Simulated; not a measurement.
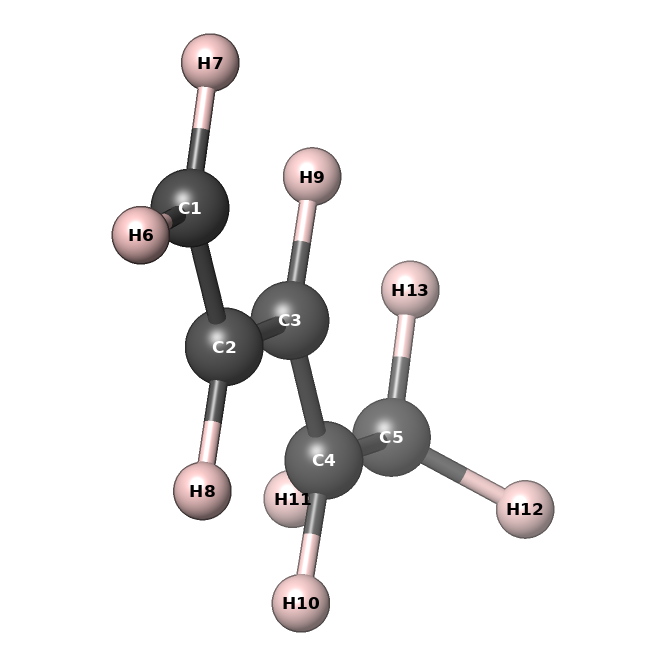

C3 lies behind C2. The molecule seen a little off the C2–C3 bond, C2 in front. Depth is shown by fading: the farther an atom, the more it takes the colour of the background. The geometry was computed by an optimisation with PBE0-D4/def2-TZVP. No frequency run is at hand to confirm it as a minimum.

### What is the torsion angle C1–C2–C3–C4? The sign is positive where the front bond must turn clockwise to cover the back bond.

180°, antiperiplanar (anti).

The PBE0-D4/def2-TZVP relaxation behind this (13 atoms in its input) took 23 s (wall time) on 4 threads of Arm Neoverse V1. The host was shared with other jobs. The program was a development build.
